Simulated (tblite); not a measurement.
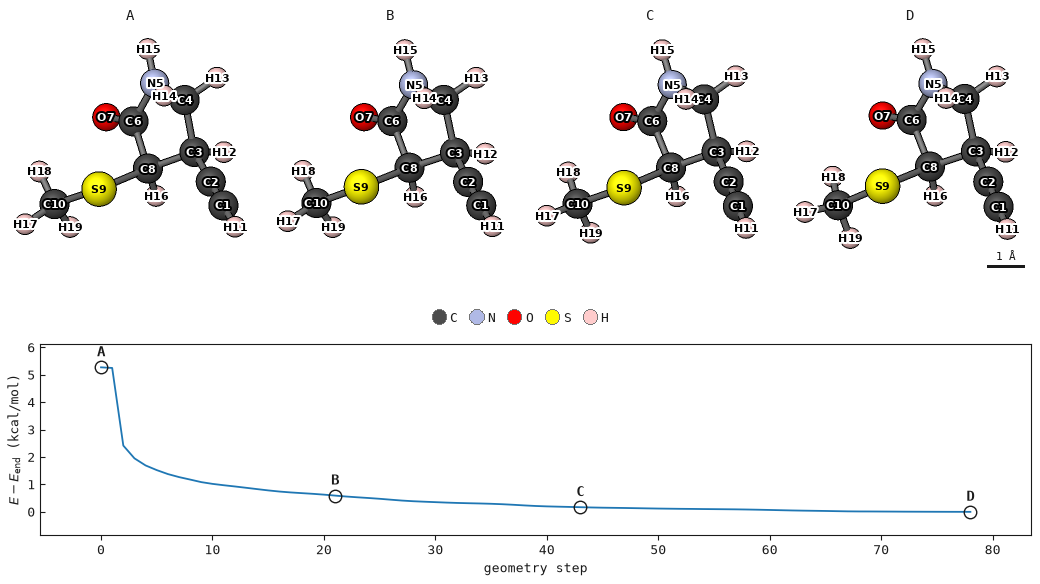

Frames of a relaxation of C7H9NOS, marked on the history of the run. A ball-and-stick model, seen at a tilt.

These are results of GFN2-xTB geometry optimisation, gas phase in tblite 0.8.0, not measurements. 

Q: Describe the path.

A: After 78 geometry steps the energy has fallen by 5.27 kcal/mol. The largest move after the best rigid fit is that of H18, 0.47 Å. By element the largest moves are H 0.47 Å, C 0.15 Å, S 0.13 Å, O 0.12 Å, N 0.05 Å. Some distances before and after: C2–C3 1.484 → 1.447 Å, N5–C6 1.383 → 1.349 Å, C3–C4 1.512 → 1.542 Å, C1–H11 1.073 → 1.049 Å. Among the angles between lasting bonds that change: C4–N5–H15 126.9° → 122.4°, C6–C8–S9 109.8° → 105.5°, C3–C8–S9 115.9° → 111.6°. Among other motions, torsion angles change about S9–C10 by about 20°. From step 0 to 21: H17 moves most (0.13 Å), energy −4.68 kcal/mol. From step 21 to 43: H19 moves most (0.21 Å), energy −0.42 kcal/mol. From step 43 to 78: H18 moves most (0.22 Å), energy −0.17 kcal/mol.

Run time: the GFN2-xTB geometry optimisation behind this (19 atoms in its input) took 0.61 s of wall time on one thread of Arm Neoverse V1, with a peak memory of 0.18 GiB. The host was shared with other jobs.
